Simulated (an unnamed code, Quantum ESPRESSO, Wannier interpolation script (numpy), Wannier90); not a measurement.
# 2H MoSe2 monolayer: intrinsic spin Hall effect, part 3 of 3

Wanted: a Wannier model of 2H MoSe2 monolayer with spin–orbit coupling and its spin Hall conductivity.

Quantum ESPRESSO and Wannier90; PBE, plane waves, spinors with spin–orbit coupling; Wannier interpolation.

So far. Step 4 (The state with spin–orbit coupling): The run, held to time reversal, converged; its Fermi energy lies at 2.28 eV on this program's zero.

## (10) Sums over the zone

Level of this step: Wannier interpolation of PBE plane-wave DFT on spinors with spin-orbit coupling, PseudoDojo norm-conserving fully relativistic potentials; rigid bands, intrinsic parts (Wannier interpolation script (numpy)).

Now the model is summed over the zone. Several meshes show the convergence; the finer ones use the symmetry of the state to skip equivalent points.

A script takes Wannier90's subspace and gauge as they are, with no iterations of its own, and reads the exact spin matrices. Pairs of states closer than 0.02 eV are damped in the spin and orbital sums (the key broadening serves the optics alone). Meshes are rounded to multiples of the Wannier mesh, and the results are averaged over the point group, which imposes its zeros and equalities. The cell holds 16.6 Å along the normal, vacuum included. Logs give S/cm of that cell; tables and results give the sheet's conductance, and components with a current or field along the normal have no meaning.

File berry.in:

```
seed = w
model = wannier90
reduce_mesh = true
fermi_energy = 2.30619
temperature = 300
threads = 4
meshes = 55 55 1  120 120 1  180 180 1
outer_window = -12.84 23.34
frozen_window = -12.84 6.04
broadening = 0.1
plane = -0.5 -0.5 -0.0  1 0 0  0 1 0
plane_points = 61
filled_bands = 18
```

Run with:

```sh
$ python berry.py berry.in
```

Output:

```text
Wannier interpolation of Berry-phase quantities

 bands 94, functions 28, k-points 25 (5 5 1), neighbours 8
 states in the outer window: 76 to 92; frozen: 26 to 26
 subspace: Omega_I = 32.8025 A^2 [...]; least singular value of the projections 3.15e-02; [...]; share on the trial orbitals 0.9144
 total spread 52.9092 A^2
   n      centre (A)                     spread (A^2)
   1    0.0997   -0.0678    8.2750     8.6054
   2    0.0996   -0.0679    8.2750     8.6055
   3    0.0178   -0.0234    8.2750     1.3829
   4    0.0178   -0.0234    8.2750     1.3829
   5   -0.0010   -0.0028    8.2750     1.5014
   6   -0.0010   -0.0028    8.2750     1.5014
[...]
sums are averaged over 24 operations of the point group (12 with time reversal)
 model ready after 1 s

 anomalous Hall conductivity at the Fermi level (S/cm)
   mesh            T = 0: yz          zx          xy    |  T: yz          zx          xy       seconds   points summed
   55   55    1          0.0         0.0         0.0  |         0.0         0.0         0.0       1.1      3025
  120  120    1          0.0         0.0         0.0  |         0.0         0.0         0.0       0.6      1525
  180  180    1          0.0         0.0         0.0  |         0.0         0.0         0.0       1.1      3175
 mesh 55 55 1: spin Hall z:xy x:yz y:zx       1.5       2.5       2.1; orbital      53.6      75.0     473.9; Nernst   0.000   0.000   0.000
 mesh 120 120 1: spin Hall z:xy x:yz y:zx      -0.6       2.4       2.1; orbital      63.6      75.0     471.2; Nernst   0.000   0.000   0.000
 mesh 180 180 1: spin Hall z:xy x:yz y:zx      -0.3       2.4       2.1; orbital      63.5      75.0     471.1; Nernst   0.000   0.000   0.000
 largest part removed by the averaging on the shifted mesh 55 55 1 (noise of model and mesh): ahc 2, shc 0, ohc 30

 at the Fermi level, T = 300 K: states below 17.966, density of states 0.076 /eV a cell
[...]
plasma energies xx yy zz (eV):    1.783    1.783    0.000
[...]
spin Hall conductivity ((hbar/e) S/cm); rows current, columns field
   x         0.0        0.0        0.0
             0.0        0.0        2.4
             0.0       -2.1        0.0
   y         0.0        0.0       -2.4
             0.0        0.0        0.0
             2.1        0.0        0.0
   z         0.0       -0.3        0.0
             0.3        0.0        0.0
             0.0        0.0        0.0
 orbital (atom-centred) Hall conductivity ((hbar/e) S/cm); rows current, columns field
   x         0.0        0.0        0.0
             0.0        0.0       75.0
             0.0     -471.1        0.0
   y         0.0        0.0      -75.0
             0.0        0.0        0.0
           471.1        0.0        0.0
   z         0.0       63.5        0.0
           -63.5        0.0        0.0
             0.0        0.0        0.0
[...]
curvature map on 61 x 61 points: largest |Omega| x y z (A^2)        0.0        0.0       77.8

 hybrid Wannier centres of the lowest 18 bands of the model
   normal  place   least direct gap (eV)   Z2
   b3      0.0          0.922                  0

 done after 6 s
```

The job ended after 6.1 s (4 threads of Arm Neoverse V2, shared host; peak memory 0.19 GiB).

The model misses the run's bands near the Fermi energy by more than 50 meV r.m.s. or 400 meV, so its sums are not taken as properties.

This step gave:

| Property | Result |
| --- | --- |
| least singular value of the projections | 0.03146 |
| miss along the path near the Fermi energy, r.m.s. | 0.1597 eV |
| miss along the path near the Fermi energy, largest | 1.301 eV |

## (11) Spin Hall conductivity by postw90

postw90 gives one component by its own formula, as a check of size and sign.

File w.win:

```
(the same file with)
berry = true
berry_task = shc
shc_method = qiao
berry_kmesh = 55 55 1
shc_alpha = 1
shc_beta = 2
shc_gamma = 3
kubo_adpt_smr = false
kubo_smr_fixed_en_width = 0.1
fermi_energy_min = 1.3062
fermi_energy_max = 3.3062
fermi_energy_step = 0.1
```

Run with:

```sh
$ OMP_NUM_THREADS=1 mpirun -n 4 postw90.x w > shc.out
```

Output:

```text
[excerpt: banners, tables of k-points and intermediate centres left out]
                                    SYSTEM
                                    ------
                              Lattice Vectors (Ang)
                    a_1     3.319376  -0.000000   0.000000
                    a_2    -1.659688   2.874664   0.000000
                    a_3     0.000000   0.000000  16.550000
                   Unit Cell Volume:     157.92162  (Ang^3)
                        Reciprocal-Space Vectors (Ang^-1)
                    b_1     1.892881   1.092856  -0.000000
                    b_2     0.000000   2.185711  -0.000000
                    b_3    -0.000000  -0.000000   0.379649
 *----------------------------------------------------------------------------*
 |   Site       Fractional Coordinate          Cartesian Coordinate (Ang)     |
 +----------------------------------------------------------------------------+
 | mo   1   0.00000   0.00000   0.50000   |    0.00000   0.00000   8.27500    |
 | se   1   0.33333   0.66667   0.60082   |   -0.00000   1.91644   9.94361    |
 | se   2   0.33333   0.66667   0.39918   |   -0.00000   1.91644   6.60639    |
 *----------------------------------------------------------------------------*
 *-------------------------------- POSTW90 -----------------------------------*
 |  Number of Wannier Functions               :                28             |
 |  Number of electrons per state             :                 1             |
 |  Scissor shift applied to conduction bands :             0.000             |
 |  Number of valence bands                   :       not defined             |
 |  Fermi energy     :      21 steps from    1.306 to    3.306 eV             |
 |  Output verbosity (1=low, 5=high)          :                 1             |
[... cut ...]
 | Completeness relation is fully satisfied [Eq. (B1), PRB 56, 12847 (1997)]  |
 +----------------------------------------------------------------------------+
 |                  b_k Vectors (Ang^-1) and Weights (Ang^2)                  |
 |                  ----------------------------------------                  |
 |            No.         b_k(x)      b_k(y)      b_k(z)        w_b           |
 |            ---        --------------------------------     --------        |
 +----------------------------------------------------------------------------+
 |                           b_k Directions (Ang^-1)                          |
 |                           -----------------------                          |
 |            No.           x           y           z                         |
 |            ---        --------------------------------                     |
 +----------------------------------------------------------------------------+
 Reading restart information from file w.chk :
 written on   at 23:13:10 ... done
 Reading overlaps from w.mmn in get_AA_R
 Computed and read Wannier centres different. This can happen for guiding_centres=T
 Reading spin matrices from w.spn in get_SS_R : Created
 Reading spin matrices from w.spn in get_SHC_R : Created
 Reading overlaps from w.mmn in get_SHC_R
 Properties calculated in module  b e r r y
   * Spin Hall Conductivity
     Qiao's SHC (Phys.Rev.B 98.214402)
     Fermi energy scan
 Calculation started
   k-points       wall      diff
 Interpolation grid: 55 55 1
 Using fixed smearing
       fixed smearing width    0.100 eV
 Output data files related to Spin Hall conductivity:
   * w-shc-fermiscan.dat
 All done: postw90 exiting
```

T = 0 K, mesh [55, 55, 1]. The spin Hall conductivity, z:xy by shift of the Fermi energy, zero at the Fermi energy typed for the model:

```tsv
shift of the Fermi energy (eV)	spin Hall conductivity, z:xy ((hbar/e) e²/h)
-1.000	0.002
-0.900	0.01
-0.800	0.01
-0.700	0.011
-0.600	0.015
-0.500	0
-0.400	0.001
-0.300	-0.006
-0.200	-0.014
-0.100	0
0.000	0.007
0.100	-0.013
0.200	-0.017
0.300	0.007
0.400	0.001
0.500	0.011
0.600	0.011
0.700	0.011
0.800	0.018
0.900	0.041
1.000	0.129
```

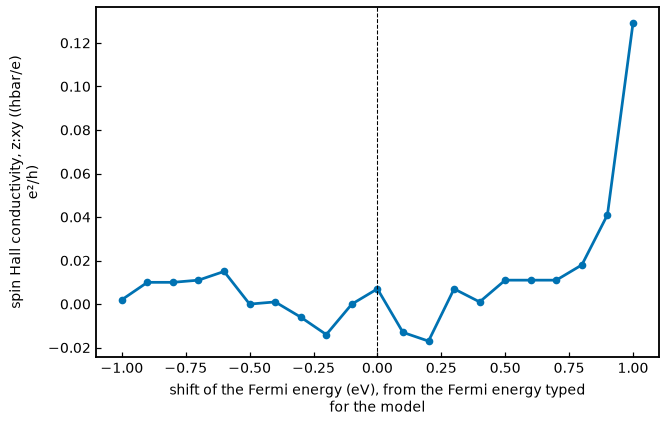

Spin Hall conductivity, z:xy against shift of the Fermi energy.

The scan is centred on the Fermi energy typed for the model. At zero temperature and on this coarse mesh it is a rough check.

## (12) Results

```json
{
  "Hall conductivities": "none obtained"
}
```

**Reading.** No Hall value is taken from this chain: the model missed its limits, as told above.

[Logs and program files are shortened in this print: banners, set-up blocks, solver, clock and traceback lines can be left out without a mark of their own.]

[Logs are printed without paths, hosts, clocks, repeated set-up lines and the standing remarks that a program may print on its own settings, such as how far it seeks lower states.]

[Hosts, paths, dates, database ids (printed as entryN), source tags and the programs' standing remarks are cut or masked in the printed files.]

[Where a cell is said to come from a database of computed structures, the database is the Materials Project.]

[Lattice constants of own cells that a recipe calls measured were typed without a cited source.]

[This study's Quantum ESPRESSO runs used version 7.5.]
